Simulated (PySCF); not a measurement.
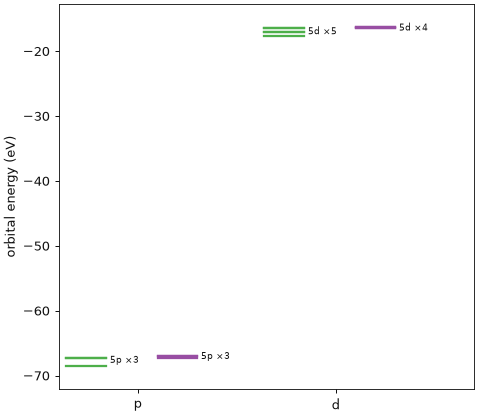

Figure 1. Orbital energies of the mean field, from the top down to −68.5 eV, by angular momentum, α spin at the left of each column and β at the right; ×n counts the orbitals under one label. The highest filled orbital is 5d β at −16.3 eV, the lowest empty one d β at 2.48 eV.

Run report: Pt⁺, atomic calculation

System: Pt⁺, configuration 1s2 2s2 2p6 3s2 3p6 3d10 4s2 4p6 4d10 4f14 5s2 5p6 5d9, multiplicity 2.
Method: unrestricted MN15, aug-cc-pVDZ-PP with ECP60, scalar-relativistic core potential (PySCF).

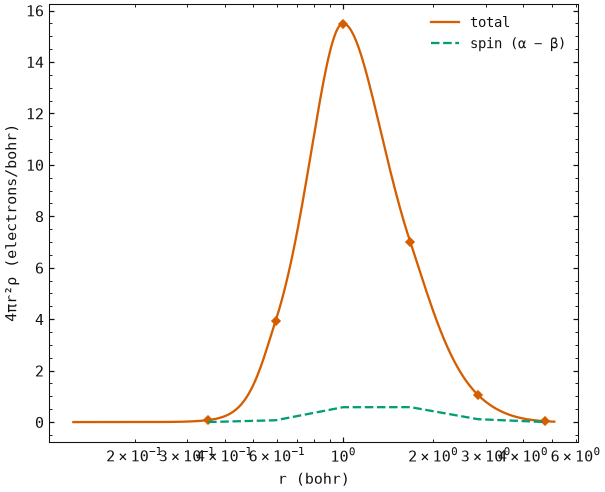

Figure 2. Spherically averaged radial density 4πr²ρ of the mean field (valence electrons alone, under a core potential) and its spin part; markers are the stored points, which are sparse, and the line is a monotone interpolation between them. The largest stored value is 15.5 electrons/bohr at r = 1.0 bohr. Root-mean-square radii of the shells: 5s 1.03, 5p 1.20, 5d 1.80 bohr.

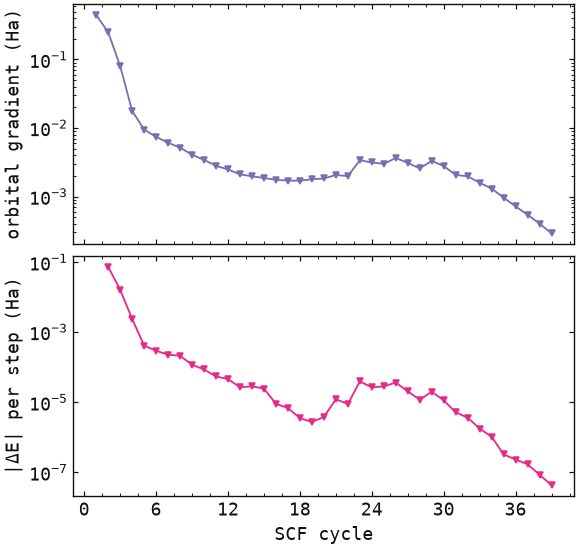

Figure 3. Convergence: orbital gradient and change of the energy from step to step (the smallest changes aren't drawn) against the SCF cycle. The residual lingers near 2.5 × 10⁻³ from about step 7 to 33 before it falls again. It goes from 0.45 to 0.00029 in 39 steps.

Input and output of the run follow.

**The input**
```python
from pyscf import gto, scf, dft, mp, cc
import basis_set_exchange as bse
txt = bse.get_basis("aug-cc-pVDZ-PP", elements=["Pt"], fmt="nwchem", header=False)
cut = txt.index("\nECP")
mol = gto.M(atom="Pt 0 0 0", charge=1, spin=1, symmetry="D2h",
            basis=gto.basis.parse(txt[:cut]),
            ecp={"Pt": gto.basis.parse_ecp(txt[cut:])})
mf = dft.UKS(mol, xc="MN15")
mf.irrep_nelec = {'Ag': (3, 2), 'B1g': (1, 1), 'B2g': (1, 1), 'B3g': (1, 1), 'B1u': (1, 1), 'B2u': (1, 1), 'B3u': (1, 1)}
mf.kernel()
```

The script is an equivalent of what the driver set up; the driver computed the properties (radii, ⟨L²⟩, response) afterwards. It also set what the script leaves out: max_cycle = 50, level_shift = 0.5, guess = atom. It held the occupations shell by shell, which the script's counts by irreducible representation don't always enforce.

The run was one of a batch that the task file lists, launched with:
```bash
OMP_NUM_THREADS=1 python <driver script> TASK.json OUT
```

**The program's output (extracts)**
```
damping factor = 0
level_shift factor = 0.5
DIIS = <class 'pyscf.scf.diis.CDIIS'>
diis_start_cycle = 1
diis_space = 10
diis_damp = 0
SCF conv_tol = 1e-09
SCF conv_tol_grad = None
number electrons alpha = 9  beta = 8
irrep_nelec {'Ag': (3, 2), 'B1g': (1, 1), 'B2g': (1, 1), 'B3g': (1, 1), 'Au': (0, 0), 'B1u': (1, 1), 'B2u': (1, 1), 'B3u': (1, 1)}
XC functionals = MN15
    H. S. Yu, X. He, S. L. Li, and D. G. Truhlar.,  Chem. Sci. 7, 5032-5051 (2016)
    H. S. Yu, X. He, S. L. Li, and D. G. Truhlar.,  Chem. Sci. 7, 5032-5051 (2016)
alpha HOMO (B1g) = -0.201892848822697  LUMO (Ag) = 0.396786974681542

WARN: HOMO -0.201892848822697 >= LUMO -0.201892848822699

cycle= 1 E= -118.741688302385  delta_E= 0.405  |g|= 0.447  |ddm|= 0.899
alpha HOMO (Ag) = -0.755345024703644  LUMO (Ag) = 0.00834937452202755
  HOMO = -0.74920727828  LUMO = -0.0804009651704  gap/eV = 18.19915
cycle= 2 E= -118.815020290809  delta_E= -0.0733  |g|= 0.248  |ddm|= 0.385
alpha HOMO (Ag) = -0.634155093498705  LUMO (Ag) = 0.0669656841795732
  HOMO = -0.627704382453  LUMO = 0.0550428289106  gap/eV = 18.57850
cycle= 3 E= -118.831107759604  delta_E= -0.0161  |g|= 0.0802  |ddm|= 0.203
alpha HOMO (Ag) = -0.60238117043318  LUMO (Ag) = 0.0907563203835267
  HOMO = -0.596326557638  LUMO = 0.0907563203835  gap/eV = 18.69648
cycle= 4 E= -118.833479558775  delta_E= -0.00237  |g|= 0.0178  |ddm|= 0.0662
alpha HOMO (Ag) = -0.60193747215568  LUMO (Ag) = 0.0921753279475617
  HOMO = -0.596202080329  LUMO = 0.0921753279476  gap/eV = 18.73170
cycle= 5 E= -118.833889633389  delta_E= -0.00041  |g|= 0.00947  |ddm|= 0.0217
alpha HOMO (Ag) = -0.602630100704459  LUMO (Ag) = 0.0925287398592838
  HOMO = -0.597467449241  LUMO = 0.0922399404742  gap/eV = 18.76789
cycle= 6 E= -118.83418089579  delta_E= -0.000291  |g|= 0.00744  |ddm|= 0.0189
alpha HOMO (Ag) = -0.602809510940644  LUMO (Ag) = 0.0928891510152638
  HOMO = -0.598055410597  LUMO = 0.0922735998491  gap/eV = 18.78481
cycle= 7 E= -118.83440683538  delta_E= -0.000226  |g|= 0.0061  |ddm|= 0.018
alpha HOMO (Ag) = -0.604106837643478  LUMO (Ag) = 0.0926644181094689
  HOMO = -0.600124689505  LUMO = 0.0914448525172  gap/eV = 18.81857
cycle= 8 E= -118.834616958843  delta_E= -0.00021  |g|= 0.00518  |ddm|= 0.0215
alpha HOMO (Ag) = -0.60421913419384  LUMO (Ag) = 0.0929149012055559
  HOMO = -0.600227380319  LUMO = 0.0914097626806  gap/eV = 18.82041
cycle= 9 E= -118.8347328962  delta_E= -0.000116  |g|= 0.00408  |ddm|= 0.0153
alpha HOMO (Ag) = -0.604514797199843  LUMO (Ag) = 0.0927750780952064
  HOMO = -0.600843743289  LUMO = 0.0911242460445  gap/eV = 18.82941
cycle= 10 E= -118.834818494467  delta_E= -8.56e-05  |g|= 0.00343  |ddm|= 0.0143
alpha HOMO (Ag) = -0.604652216242612  LUMO (Ag) = 0.0928097640161463
  HOMO = -0.601024398073  LUMO = 0.0910602589159  gap/eV = 18.83258
cycle= 11 E= -118.834872352868  delta_E= -5.39e-05  |g|= 0.00281  |ddm|= 0.0111
alpha HOMO (Ag) = -0.604770221774884  LUMO (Ag) = 0.0927853431107666
  HOMO = -0.601268750549  LUMO = 0.0910306144548  gap/eV = 18.83843
cycle= 12 E= -118.834917787901  delta_E= -4.54e-05  |g|= 0.00249  |ddm|= 0.0108
alpha HOMO (Ag) = -0.604837512525441  LUMO (Ag) = 0.09279052082766
  HOMO = -0.601285049516  LUMO = 0.0909886394874  gap/eV = 18.83773
cycle= 13 E= -118.83494420385  delta_E= -2.64e-05  |g|= 0.00211  |ddm|= 0.00728
alpha HOMO (Ag) = -0.604980567812591  LUMO (Ag) = 0.092851888573418
  HOMO = -0.601476926016  LUMO = 0.0909670097578  gap/eV = 18.84236
cycle= 14 E= -118.834972388649  delta_E= -2.82e-05  |g|= 0.00198  |ddm|= 0.00803
alpha HOMO (Ag) = -0.605050573683956  LUMO (Ag) = 0.0928786556450518
  HOMO = -0.601565509887  LUMO = 0.0909568311993  gap/eV = 18.84449
cycle= 15 E= -118.834996662042  delta_E= -2.43e-05  |g|= 0.00187  |ddm|= 0.0073
alpha HOMO (Ag) = -0.605009800207616  LUMO (Ag) = 0.092853896511742
  HOMO = -0.601461736017  LUMO = 0.0909718108469  gap/eV = 18.84208
cycle= 16 E= -118.835005592231  delta_E= -8.93e-06  |g|= 0.00176  |ddm|= 0.00359
alpha HOMO (Ag) = -0.605038283642411  LUMO (Ag) = 0.0928422736454992
  HOMO = -0.601497398362  LUMO = 0.0909429411682  gap/eV = 18.84226
cycle= 17 E= -118.835012357389  delta_E= -6.77e-06  |g|= 0.00171  |ddm|= 0.00255
alpha HOMO (Ag) = -0.605018591245061  LUMO (Ag) = 0.0928577336273229
  HOMO = -0.60147574799  LUMO = 0.0909526334175  gap/eV = 18.84194
cycle= 18 E= -118.835015841813  delta_E= -3.48e-06  |g|= 0.00171  |ddm|= 0.00167
alpha HOMO (Ag) = -0.604972763463336  LUMO (Ag) = 0.0928395200161569
  HOMO = -0.601414946908  LUMO = 0.0909567892817  gap/eV = 18.84039
cycle= 19 E= -118.835013134144  delta_E= 2.71e-06  |g|= 0.00179  |ddm|= 0.00183
alpha HOMO (Ag) = -0.604936982927388  LUMO (Ag) = 0.0928182742122878
  HOMO = -0.601385057389  LUMO = 0.0909758510323  gap/eV = 18.84010
cycle= 20 E= -118.835009366116  delta_E= 3.77e-06  |g|= 0.00184  |ddm|= 0.00223
alpha HOMO (Ag) = -0.604790599995896  LUMO (Ag) = 0.0927583953179711
  HOMO = -0.601268600159  LUMO = 0.0909816527896  gap/eV = 18.83709
cycle= 21 E= -118.834997327048  delta_E= 1.2e-05  |g|= 0.00207  |ddm|= 0.00502
alpha HOMO (Ag) = -0.604767163091481  LUMO (Ag) = 0.0928032328901933
  HOMO = -0.601228806286  LUMO = 0.0910097587792  gap/eV = 18.83677
cycle= 22 E= -118.834988490387  delta_E= 8.84e-06  |g|= 0.00199  |ddm|= 0.00394
alpha HOMO (B1g) = -0.604312690905246  LUMO (Ag) = 0.0927672950827132
  HOMO = -0.600734820596  LUMO = 0.0912251110108  gap/eV = 18.82919
cycle= 23 E= -118.834949683254  delta_E= 3.88e-05  |g|= 0.00339  |ddm|= 0.0158
alpha HOMO (B1g) = -0.604204620887255  LUMO (Ag) = 0.0928526870345125
  HOMO = -0.600629365832  LUMO = 0.091455397958  gap/eV = 18.83259
cycle= 24 E= -118.834923276077  delta_E= 2.64e-05  |g|= 0.00315  |ddm|= 0.0125
alpha HOMO (B1g) = -0.604045317555199  LUMO (Ag) = 0.0927696342565216
  HOMO = -0.600412935481  LUMO = 0.0914197367941  gap/eV = 18.82573
cycle= 25 E= -118.834895349963  delta_E= 2.79e-05  |g|= 0.003  |ddm|= 0.0135
alpha HOMO (B1g) = -0.603675866711343  LUMO (Ag) = 0.0928632457161545
  HOMO = -0.600038236509  LUMO = 0.0917953889379  gap/eV = 18.82575
cycle= 26 E= -118.834859219354  delta_E= 3.61e-05  |g|= 0.00366  |ddm|= 0.0186
alpha HOMO (B1g) = -0.603614122976438  LUMO (Ag) = 0.0930178837374331
  HOMO = -0.599973185117  LUMO = 0.0920383161292  gap/eV = 18.83059
cycle= 27 E= -118.834838947834  delta_E= 2.03e-05  |g|= 0.0031  |ddm|= 0.0134
alpha HOMO (B1g) = -0.603930442713271  LUMO (Ag) = 0.092649311545788
  HOMO = -0.600319124086  LUMO = 0.0916335604399  gap/eV = 18.82899
cycle= 28 E= -118.834827250826  delta_E= 1.17e-05  |g|= 0.00258  |ddm|= 0.0111
alpha HOMO (B1g) = -0.603723113695606  LUMO (Ag) = 0.0926780228585242
  HOMO = -0.600125462107  LUMO = 0.091755025666  gap/eV = 18.82703
cycle= 29 E= -118.834807499626  delta_E= 1.98e-05  |g|= 0.00332  |ddm|= 0.0173
alpha HOMO (Ag) = -0.603805315226992  LUMO (Ag) = 0.0924596233511661
  HOMO = -0.600256989094  LUMO = 0.0911741670726  gap/eV = 18.81480
cycle= 30 E= -118.834796264124  delta_E= 1.12e-05  |g|= 0.00279  |ddm|= 0.0148
alpha HOMO (B1g) = -0.603837306869093  LUMO (Ag) = 0.0925954703470326
  HOMO = -0.600218632385  LUMO = 0.0913771631711  gap/eV = 18.81928
cycle= 31 E= -118.834791153532  delta_E= 5.11e-06  |g|= 0.00207  |ddm|= 0.0102
alpha HOMO (Ag) = -0.603825509670724  LUMO (Ag) = 0.0924376189109211
  HOMO = -0.600129700581  LUMO = 0.090969530996  gap/eV = 18.80577
cycle= 32 E= -118.834787570059  delta_E= 3.58e-06  |g|= 0.00198  |ddm|= 0.0106
alpha HOMO (Ag) = -0.603892745100837  LUMO (Ag) = 0.0925521490842192
  HOMO = -0.600312612896  LUMO = 0.0911969068918  gap/eV = 18.81693
cycle= 33 E= -118.83478581224  delta_E= 1.76e-06  |g|= 0.00159  |ddm|= 0.0082
alpha HOMO (B1g) = -0.60391631371899  LUMO (Ag) = 0.0925782760923779
  HOMO = -0.600322473238  LUMO = 0.0912413552325  gap/eV = 18.81841
cycle= 34 E= -118.834784792947  delta_E= 1.02e-06  |g|= 0.00131  |ddm|= 0.00687
alpha HOMO (Ag) = -0.603954879004178  LUMO (Ag) = 0.0924718316228796
  HOMO = -0.600333070219  LUMO = 0.0910412442591  gap/eV = 18.81325
cycle= 35 E= -118.834784472939  delta_E= 3.2e-07  |g|= 0.000964  |ddm|= 0.00479
alpha HOMO (Ag) = -0.603977582894324  LUMO (Ag) = 0.0925259213903953
  HOMO = -0.600384722634  LUMO = 0.091130720478  gap/eV = 18.81709
cycle= 36 E= -118.834784244011  delta_E= 2.29e-07  |g|= 0.00072  |ddm|= 0.00362
alpha HOMO (B1g) = -0.603963745911812  LUMO (Ag) = 0.0925459922888123
  HOMO = -0.600373117442  LUMO = 0.0911720193194  gap/eV = 18.81790
cycle= 37 E= -118.83478407619  delta_E= 1.68e-07  |g|= 0.000545  |ddm|= 0.00279
alpha HOMO (B1g) = -0.60397263267184  LUMO (Ag) = 0.0925392106457048
  HOMO = -0.600381096436  LUMO = 0.0911557689211  gap/eV = 18.81768
cycle= 38 E= -118.834783992017  delta_E= 8.42e-08  |g|= 0.000403  |ddm|= 0.00206
alpha HOMO (B1g) = -0.603978259723057  LUMO (Ag) = 0.0925355832757582
  HOMO = -0.600385837582  LUMO = 0.0911452365575  gap/eV = 18.81752
cycle= 39 E= -118.834783949927  delta_E= 4.21e-08  |g|= 0.000291  |ddm|= 0.00147
alpha HOMO (B1g) = -0.603980885357841  LUMO (Ag) = 0.09253
```

**Summary**

- outcome: converged
- total energy (valence electrons, under a core potential): −118.834784 hartree
- ⟨S²⟩: 0.751
- ⟨L²⟩: 6.14
- SCF iterations: 47
- hardware: 1 thread of Arm Neoverse V1, 23 GiB of memory available, shared host
- wall time: 14 s

**Remarks**

Caveats: level shift left on, which raises the virtual orbital energies.
